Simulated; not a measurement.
## Electronic structure of SnPb2Se3 in real space

The calculation's input:

```
crystal:
  lattice:
    - [3.31858225, -5.54990661, 0.0]
    - [3.31858225, 5.54990661, 0.0]
    - [0.0, 0.0, 5.18903782]
  atoms:
    - { symbol: Sn, position: [0.5, 0.5, 0.0] }
    - { symbol: Pb, position: [0.0, 0.5, 0.5] }
    - { symbol: Pb, position: [0.5, 0.0, 0.5] }
    - { symbol: Se, position: [0.16106691, 0.83893309, 0.0] }
    - { symbol: Se, position: [0.83893309, 0.16106691, 0.0] }
    - { symbol: Se, position: [0.0, 0.0, 0.5] }
kpoints:
  mp_grid: { grid: [4, 4, 4] }
hamiltonian:
  xc: pbesol
scf:
  occupations: { method: fermi_dirac, width: 0.03 }
relax:
  f_tol: 0.01
  cell: {}
  max_steps: 120
output:
  write_density: true
  write_potential: true
  elf: true
  volumetric_format: npy
```

Command:

```sh
dft run input.yaml --threads 2 --pin off --max-ram 2211MiB --backend cpu --events-out ev --progress --plain --runs-dir out
```

Below, planes, directions and counts refer to the conventional cell (a = 7.94 Å, b = 9.61 Å, c = 4.57 Å, α = 90.00°, β = 90.00°, γ = 90.00°).

The fields are those of the run's last geometry, not of the input's.

Space group Cmmm; a cell that goes back to a database of computed crystals (as listed there, or changed since), not necessarily the ambient phase; started from the CeAl2Cu3-65 prototype, which need not be the ambient phase.

Theory: DFT, PBEsol, plane waves, PAW.

Core electrons are frozen (PAW), and the valence fields are smoothed inside the atomic spheres.

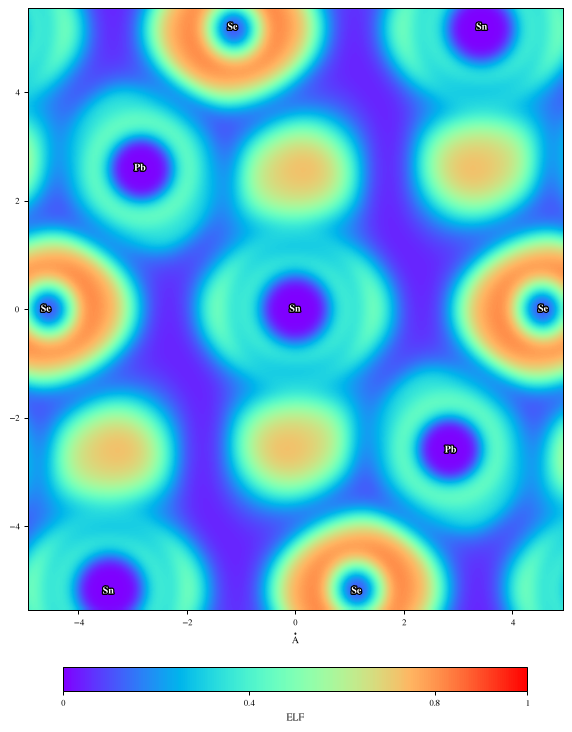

Figure 1. ELF on the (111) plane of the conventional cell.

### Read the bonding off the picture.

- The section cuts through Sn, Pb and Se sites.
- Pb–Se (3.12 Å): the ELF is about 0.25 at the midpoint.

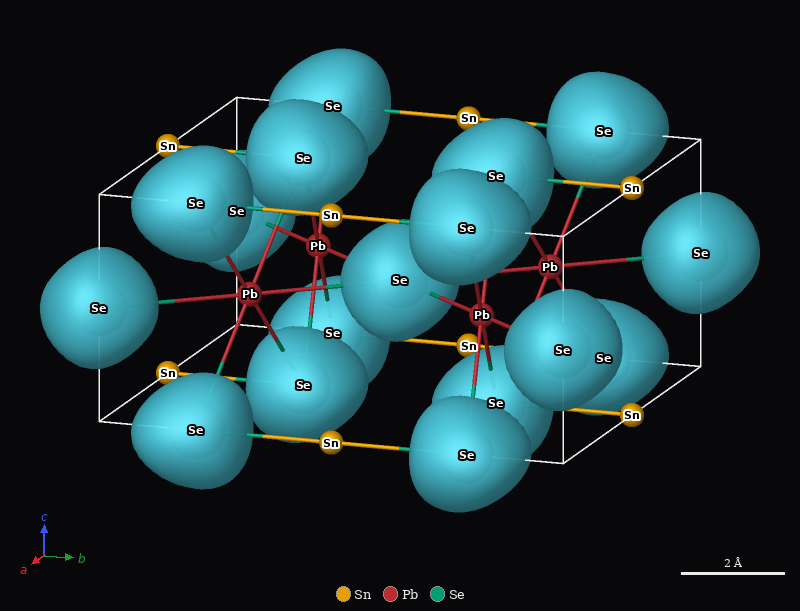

Figure 2. Isosurface of the electron localisation function at 0.65 (cyan), seen slightly off an axis. Only the valence region is drawn (cores and ρ < 0.01 e/Å³ removed). Sticks mark near contacts.

### Describe the localisation domains.

The ELF exceeds this value in six regions wrapped around Se (the valence shell of each), counted in one cell of 12 atoms. Any copies at cell faces, edges or corners count once. Along the contacts the grid gives the following. Sn–Se (2.81 Å): the ELF is about 0.40 at the midpoint and 0.30 at its lowest between the atoms. Pb–Se (3.06 Å): the ELF is about 0.25 at the midpoint.

Run time: the PBEsol relaxation behind this (6 atoms in its input) needed 1.7 min (wall time) on 2 threads of Arm Neoverse V1, with a peak memory of 0.62 GiB. The host was shared with other jobs. The program was a development build.
